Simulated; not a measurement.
## Electronic structure of C₃N₄O₃W···N₂ (triplet) in real space

```yaml
atoms:
  - { symbol: W, position_ang: [0.0278, -0.3697, 0.0383] }
  - { symbol: N, position_ang: [0.0291, -0.0323, 2.1209] }
  - { symbol: N, position_ang: [0.0646, 0.1896, 3.2321] }
  - { symbol: C, position_ang: [0.1258, -0.1735, -1.9794] }
  - { symbol: O, position_ang: [0.2053, -0.0432, -3.1335] }
  - { symbol: N, position_ang: [2.1037, -0.0040, 0.0606] }
  - { symbol: N, position_ang: [3.2120, 0.2305, 0.1061] }
  - { symbol: C, position_ang: [-1.9946, -0.1909, 0.1252] }
  - { symbol: O, position_ang: [-3.1503, -0.0715, 0.1994] }
  - { symbol: N, position_ang: [0.2357, 2.7441, 0.2431] }
  - { symbol: N, position_ang: [-0.3112, 3.5177, -0.3467] }
  - { symbol: C, position_ang: [-0.1952, -2.3285, -0.2385] }
  - { symbol: O, position_ang: [-0.3527, -3.4684, -0.4277] }
```

Geometry: PBE-D4/def2-SVP; core potentials replace the inner electrons of W.

All numbers below come from an electronic-structure code, UKS PBE0-D4/def2-TZVP.

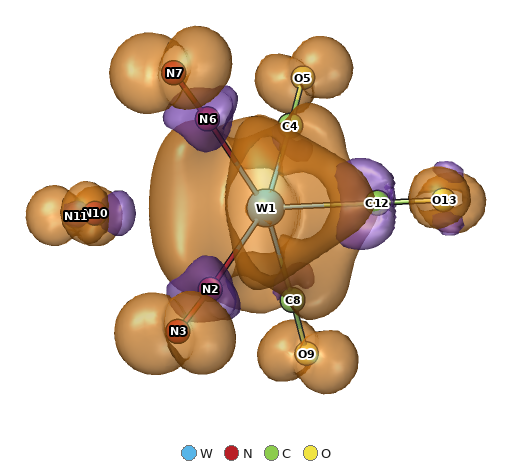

Figure 1. Isosurfaces of the spin density at +0.015 (orange) and −0.015 e/Å³ (purple), seen across its widest extent.

> Where is the unpaired spin?

The unpaired spin (2 electrons) lies mostly on W1 (about 1.0), N7 (about 0.2), N3 (about 0.2), C8 (about 0.1), C4 (about 0.1), O9 (about 0.1) and O5 (about 0.1), in electrons by Hirshfeld's partition.

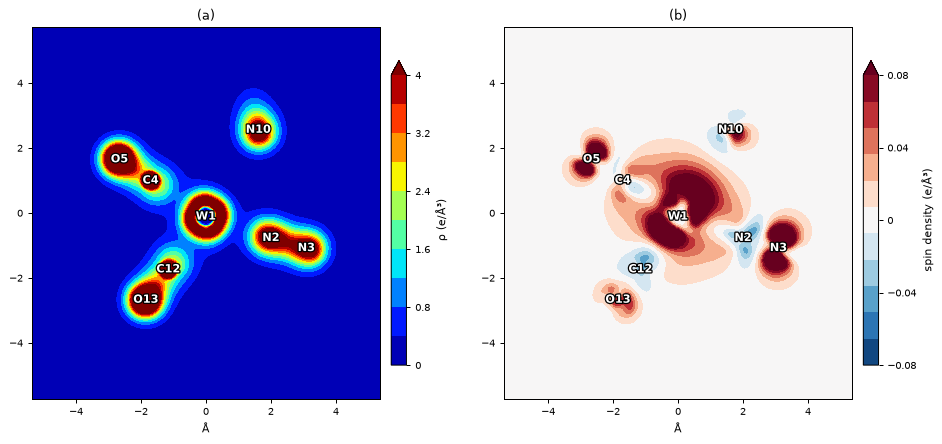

Figure 2. (a) electron density; (b) spin density (α minus β) on the plane of atoms C4, W1 and C12.

> What does the map show?

Atoms in the plane: W, N, C and O.
W1···N10 (3.13 Å): the density falls to about 0.09 e/Å³ on the way.
N–N (1.13 Å): the density is about 4.3 e/Å³ at the midpoint.
C–O (1.16 Å): the density is about 3.8 e/Å³ at the midpoint.
C–W (1.99 Å): ρ is about 0.94 e/Å³ halfway.
W–N (2.11 Å): the density is about 0.6 e/Å³ at the midpoint.

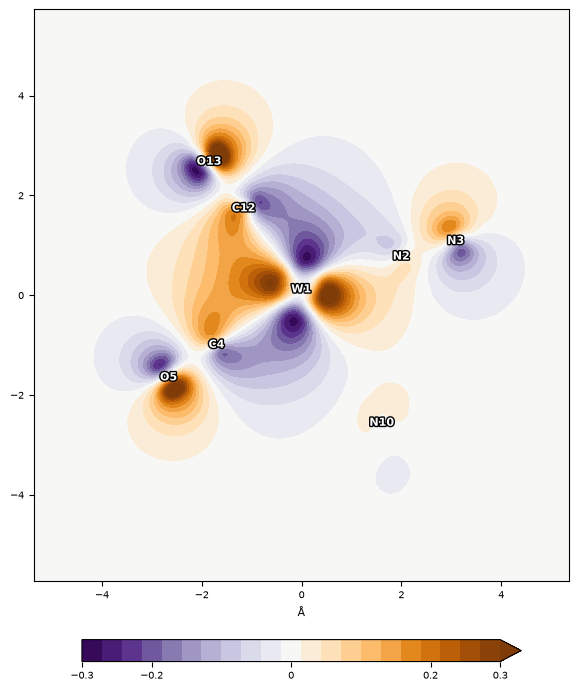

Figure 3. The LUMO (β) on the plane of atoms N2, W1 and C12 (values in Å⁻³ᐟ²; the overall sign is arbitrary).

> What is the character of this orbital?

It lies mainly on W1 (about 45 %), C12 (about 10 %), O13 (about 10 %), C8 (about 10 %) and C4 (about 5 %). Its energy is −4.59 eV.

Time and hardware: the PBE0-D4/def2-TZVP single point behind this (13 atoms in its input) took 6.5 s of wall time on one NVIDIA H100 GPU, with 2 threads of AMD EPYC 7R13. Command: `dft run in.yaml --threads 2 --pin off --events-out ev --progress --plain --max-ram 32768MiB --backend cuda --devices 0, --max-vram 18GiB`. The host and GPU were shared with other jobs. The program was a development build.
